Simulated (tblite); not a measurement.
# Geometry relaxation of C9H12MoO3 (part 1 of 2)

The run: geometry relaxation of C9H12MoO3 (mer-Mo(C2H4)3(CO)3). Method and program: GFN2-xTB geometry optimisation, gas phase (tblite 0.8.0).

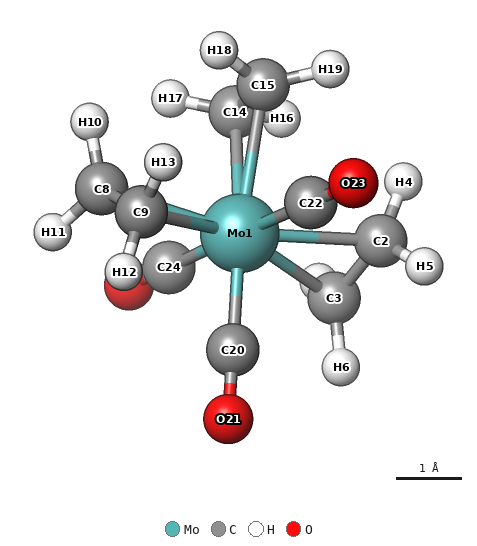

The input geometry (ball-and-stick view, seen at a tilt; atoms are numbered from 1 in the order of the input). Sticks mark near contacts. Bond lengths as drawn: C–C 1.38 to 1.39 Å, C–H 1.07 to 1.10 Å, C–Mo 1.94 to 2.35 Å and C–O 1.13 to 1.15 Å.

Summary

- outcome: converged
- total energy: −1078.6661 eV
- hardware: 1 CPU thread, shared host
- wall time: 3.3 s
- peak memory: 0.17 GiB

The input
```
{"job": {"xc": "GFN2-xTB", "basis": "xTB", "kind": "relax"}, "charge": 0, "multiplicity": 1}
Mo    -0.355500    -0.004900    -0.005600
C     -0.082900     0.618900     2.217400
C     -0.687600    -0.629200     2.232900
H      0.961200     0.696400     2.523000
H     -0.677600     1.481400     2.489000
H     -1.753500    -0.701500     2.481800
H     -0.111700    -1.495200     2.500400
C     -0.020800    -0.593500    -2.236900
C     -0.737800     0.583600    -2.247200
H      1.013100    -0.593100    -2.535400
H     -0.556400    -1.515400    -2.494000
H     -1.799500     0.576000    -2.505400
H     -0.233300     1.506800    -2.503000
C      1.891600    -0.641600     0.197700
C      1.877500     0.684700    -0.184500
H      2.122100    -0.900500     1.238800
H      2.143300    -1.403900    -0.519800
H      2.121000     0.937800    -1.210000
H      2.118400     1.448400     0.545600
C     -2.293000    -0.013200    -0.000700
O     -3.445100    -0.017200    -0.008800
C     -0.385300     1.954400    -0.004700
O     -0.374700     3.099400     0.012500
C     -0.381400    -1.963100     0.003200
O     -0.362800    -3.091200     0.022900
```

The first line tells a small driver script what to run in tblite; the rest is the geometry in Å.

Launch command:
```bash
OMP_NUM_THREADS=1 python <driver script> task.json out
```

Log
```
step      E/eV     max force
  0   -1078.46882    1.331
  1   -1078.44741    2.649
  2   -1078.49794    0.226
  3   -1078.49854    0.356
  4   -1078.49962    0.136
  5   -1078.50011    0.058
  6   -1078.50037    0.026
  7   -1078.50060    0.034
  8   -1078.50063    0.041
  9   -1078.50067    0.017
 10   -1078.50071    0.014
 11   -1078.50075    0.013
 12   -1078.50077    0.012
 13   -1078.50079    0.009
 14   -1078.50080    0.007
 15   -1078.50081    0.007
 16   -1078.50082    0.006
 17   -1078.50083    0.005
 18   -1078.50083    0.004
 19   -1078.50083    0.005
 20   -1078.50084    0.007
 21   -1078.50084    0.006
 22   -1078.50085    0.005
 23   -1078.50085    0.005
 24   -1078.50086    0.005
 25   -1078.50086    0.007
 26   -1078.50087    0.005
 27   -1078.50087    0.004
 28   -1078.50088    0.004
 29   -1078.50088    0.005
 30   -1078.50088    0.007
 31   -1078.50089    0.007
 32   -1078.50090    0.005
 33   -1078.50090    0.005
 34   -1078.50090    0.004
 35   -1078.50091    0.005
 36   -1078.50091    0.004
 37   -1078.50091    0.003
 38   -1078.44291    1.273
 39   -1078.44205    2.539
 40   -1078.49850    0.313
 41   -1078.50309    0.543
 42   -1078.50497    0.295
 43   -1078.50672    0.066
 44   -1078.50710    0.055
 45   -1078.50790    0.069
 46   -1078.50825    0.044
 47   -1078.50837    0.022
 48   -1078.50847    0.057
 49   -1078.50854    0.084
 50   -1078.50864    0.028
 51   -1078.50873    0.021
 52   -1078.50880    0.037
 53   -1078.50895    0.051
 54   -1078.50920    0.061
 55   -1078.50952    0.070
 56   -1078.50985    0.051
 57   -1078.51020    0.049
 58   -1078.51066    0.066
 59   -1078.51130    0.083
 60   -1078.51207    0.100
 61   -1078.51290    0.078
 62   -1078.51389    0.090
 63   -1078.51546    0.134
 64   -1078.51811    0.197
 65   -1078.52184    0.211
 66   -1078.52568    0.162
 67   -1078.52377    0.268
 68   -1078.52761    0.292
 69   -1078.53302    0.101
 70   -1078.53626    0.125
 71   -1078.54000    0.334
 72   -1078.54781    0.158
 73   -1078.55377    0.143
 74   -1078.55718    0.326
 75   -1078.56542    0.162
 76   -1078.56888    0.160
 77   -1078.57017    0.422
 78   -1078.58268    0.109
 79   -1078.58728    0.105
 80   -1078.59388    0.124
 81   -1078.59594    0.123
 82   -1078.60059    0.187
 83   -1078.60595    0.213
 84   -1078.61080    0.162
 85   -1078.61500    0.168
 86   -1078.62208    0.148
 87   -1078.62701    0.142
 88   -1078.63066    0.124
 89   -1078.63373    0.104
 90   -1078.63661    0.094
 91   -1078.63849    0.095
 92   -1078.64010    0.099
 93   -1078.64174    0.099
 94   -1078.64382    0.097
 95   -1078.64565    0.080
 96   -1078.64698    0.060
 97   -1078.64813    0.067
 98   -1078.64943    0.083
 99   -1078.65079    0.084
100   -1078.65200    0.082
101   -1078.65300    0.075
102   -1078.65393    0.086
103   -1078.65494    0.071
104   -1078.65578    0.144
105   -1078.65626    0.174
106   -1078.65686    0.065
107   -1078.65736    0.131
108   -1078.65773    0.132
109   -1078.65817    0.057
110   -1078.65854    0.046
111   -1078.65868    0.057
112   -1078.65886    0.054
113   -1078.65909    0.036
114   -1078.65929    0.031
115   -1078.65944    0.026
116   -1078.65954    0.021
117   -1078.65967    0.019
118   -1078.65980    0.023
119   -1078.65996    0.025
120   -1078.66015    0.024
121   -1078.66033    0.028
122   -1078.66048    0.028
123   -1078.66060    0.028
124   -1078.66074    0.027
125   -1078.66091    0.028
126   -1078.66110    0.030
127   -1078.66126    0.031
128   -1078.66142    0.029
129   -1078.66161    0.027
130   -1078.66187    0.035
131   -1078.66217    0.040
132   -1078.66240    0.031
133   -1078.66257    0.027
134   -1078.66271    0.026
135   -1078.66287    0.028
136   -1078.66305    0.028
137   -1078.66323    0.029
138   -1078.66342    0.033
139   -1078.66364    0.036
140   -1078.66392    0.046
141   -1078.66422    0.048
142   -1078.66451    0.037
143   -1078.66476    0.030
144   -1078.66496    0.027
145   -1078.66514    0.034
146   -1078.66528    0.026
147   -1078.66540    0.027
148   -1078.66548    0.023
149   -1078.66555    0.021
150   -1078.66561    0.015
151   -1078.66565    0.016
152   -1078.66569    0.015
153   -1078.66574    0.013
154   -1078.66580    0.018
155   -1078.66586    0.015
156   -1078.66590    0.011
157   -1078.66593    0.010
158   -1078.66595    0.010
159   -1078.66597    0.011
160   -1078.66599    0.009
161   -1078.66600    0.007
162   -1078.66601    0.005
163   -1078.66602    0.007
164   -1078.66603    0.008
165   -1078.66604    0.008
166   -1078.66605    0.007
167   -1078.66605    0.008
168   -1078.66606    0.007
169   -1078.66607    0.006
170   -1078.66607    0.008
171   -1078.66608    0.017
172   -1078.66608    0.005
173   -1078.66609    0.009
174   -1078.66609    0.014
175   -1078.66610    0.006
176   -1078.66610    0.006
177   -1078.66611    0.009
178   -1078.66611    0.013
179   -1078.66611    0.005
180   -1078.66611    0.005
181   -1078.66611    0.006
182   -1078.66612    0.005
183   -1078.66612    0.003
```

Trajectory as extended XYZ (Å, eV, eV/Å), 9 of the 12 frames kept, from step=0 to step=183
```
25
Properties=species:S:1:pos:R:3:forces:R:3 step=0 energy=-1078.46882
Mo   -0.3555   -0.0049   -0.0056   -0.3200   0.0870   0.0740
C    -0.0829    0.6189    2.2174    0.2630  -0.1160   0.1260
C    -0.6876   -0.6292    2.2329   -0.6050   0.3190  -0.1180
H     0.9612    0.6964    2.5230   -0.0910   0.0060  -0.0320
H    -0.6776    1.4814    2.4890   -0.0830   0.0590  -0.0250
H    -1.7535   -0.7015    2.4818    0.3520  -0.0090  -0.0500
H    -0.1117   -1.4952    2.5004    0.2090  -0.2570   0.1130
C    -0.0208   -0.5935   -2.2369   -0.3440  -0.4910  -0.0560
C    -0.7378    0.5836   -2.2472   -0.4080   0.1760  -0.0250
H     1.0131   -0.5931   -2.5354    0.3080   0.0140  -0.0890
H    -0.5564   -1.5154   -2.4940    0.1690   0.2490   0.0810
H    -1.7995    0.5760   -2.5054    0.2340  -0.0150   0.0530
H    -0.2333    1.5068   -2.5030    0.0600   0.0640  -0.0370
C     1.8916   -0.6416    0.1977   -0.0780   0.3680   0.4720
C     1.8775    0.6847   -0.1845    0.0180  -0.4010   0.0550
H     2.1221   -0.9005    1.2388   -0.0320   0.0620  -0.3590
H     2.1433   -1.4039   -0.5198    0.0830  -0.1380  -0.1360
H     2.1210    0.9378   -1.2100    0.0270   0.0870  -0.0030
H     2.1184    1.4484    0.5456    0.0120   0.0150  -0.0340
C    -2.2930   -0.0132   -0.0007   -0.7640  -0.0140  -0.0480
O    -3.4451   -0.0172   -0.0088    0.8520   0.0070   0.0190
C    -0.3853    1.9544   -0.0047    0.0960   0.4200   0.0240
O    -0.3747    3.0994    0.0125   -0.0290  -0.5560  -0.0160
C    -0.3814   -1.9631    0.0032    0.0840   1.3280  -0.0030
O    -0.3628   -3.0912    0.0229   -0.0140  -1.2640   0.0130
25
Properties=species:S:1:pos:R:3:forces:R:3 step=16 energy=-1078.50082
Mo   -0.3647   -0.0017   -0.0033   -0.0010   0.0000   0.0010
C    -0.0794    0.6166    2.2264   -0.0010   0.0010   0.0000
C    -0.6953   -0.6255    2.2289    0.0010  -0.0010   0.0010
H     0.9606    0.6945    2.5307    0.0010   0.0000   0.0000
H    -0.6806    1.4834    2.4821   -0.0020   0.0000   0.0020
H    -1.7462   -0.7029    2.4868    0.0000  -0.0020  -0.0010
H    -0.1081   -1.4966    2.5026   -0.0010   0.0000   0.0030
C    -0.0271   -0.5975   -2.2393    0.0010   0.0000   0.0000
C    -0.7446    0.5864   -2.2464   -0.0010   0.0010  -0.0020
H     1.0172   -0.5897   -2.5377    0.0000   0.0000   0.0000
H    -0.5520   -1.5135   -2.4914    0.0000   0.0000   0.0010
H    -1.7975    0.5772   -2.5068   -0.0010  -0.0010   0.0000
H    -0.2312    1.5055   -2.5108   -0.0020   0.0000  -0.0010
C     1.8871   -0.6392    0.2037   -0.0020  -0.0020   0.0000
C     1.8804    0.6773   -0.1844   -0.0030   0.0000   0.0000
H     2.1231   -0.8991    1.2303   -0.0010  -0.0010   0.0060
H     2.1419   -1.4068   -0.5181    0.0000  -0.0020  -0.0060
H     2.1233    0.9442   -1.2075   -0.0010  -0.0010  -0.0060
H     2.1173    1.4473    0.5412    0.0010   0.0020   0.0050
C    -2.2991   -0.0116   -0.0043   -0.0020   0.0000   0.0000
O    -3.4428   -0.0172   -0.0084    0.0020   0.0010  -0.0010
C    -0.3824    1.9522   -0.0012    0.0040   0.0000  -0.0020
O    -0.3731    3.0921    0.0102    0.0020   0.0000  -0.0010
C    -0.3756   -1.9557    0.0049    0.0010  -0.0010   0.0020
O    -0.3624   -3.0955    0.0210    0.0020   0.0030  -0.0020
25
Properties=species:S:1:pos:R:3:forces:R:3 step=49 energy=-1078.50854
Mo   -0.3649   -0.0006   -0.0123    0.0390   0.0030   0.0090
C    -0.1475    0.6427    2.2021    0.0080   0.0070   0.0040
C    -0.6122   -0.6685    2.1987   -0.0170  -0.0150   0.0030
H     0.8749    0.8368    2.5171   -0.0060   0.0030   0.0050
H    -0.8481    1.4270    2.4709    0.0030   0.0080  -0.0040
H    -1.6470   -0.8655    2.4610    0.0030   0.0010  -0.0030
H     0.0710   -1.4611    2.4895   -0.0050   0.0000   0.0010
C     0.0479   -0.5385   -2.2550    0.0060  -0.0080  -0.0130
C    -0.8752    0.4910   -2.2623   -0.0040  -0.0070  -0.0030
H     1.0696   -0.3419   -2.5656   -0.0060   0.0030  -0.0010
H    -0.3032   -1.5368   -2.4996    0.0210   0.0050   0.0060
H    -1.9075    0.2884   -2.5250   -0.0130  -0.0040   0.0000
H    -0.5386    1.4905   -2.5181   -0.0210   0.0060  -0.0020
C     1.8846   -0.6276    0.2196    0.0070  -0.0270   0.0140
C     1.8873    0.6953   -0.1441    0.0140   0.0340  -0.0060
H     2.1061   -0.8997    1.2469   -0.0010   0.0000  -0.0120
H     2.1482   -1.3844   -0.5104   -0.0010   0.0040  -0.0070
H     2.1452    0.9852   -1.1572   -0.0010  -0.0040   0.0110
H     2.1167    1.4513    0.5995   -0.0030  -0.0140   0.0010
C    -2.2993    0.0078   -0.0023   -0.0840  -0.0010   0.0050
O    -3.4435    0.0123   -0.0141    0.0700   0.0040  -0.0050
C    -0.3401    1.9536    0.0000   -0.0030  -0.0240  -0.0070
O    -0.3080    3.0921    0.0501    0.0050   0.0350   0.0040
C    -0.4028   -1.9543    0.0048   -0.0110  -0.0390   0.0000
O    -0.3959   -3.0935    0.0555   -0.0010   0.0290   0.0000
```

Hardware: one thread of Arm Neoverse N1. The machine was shared with other jobs.
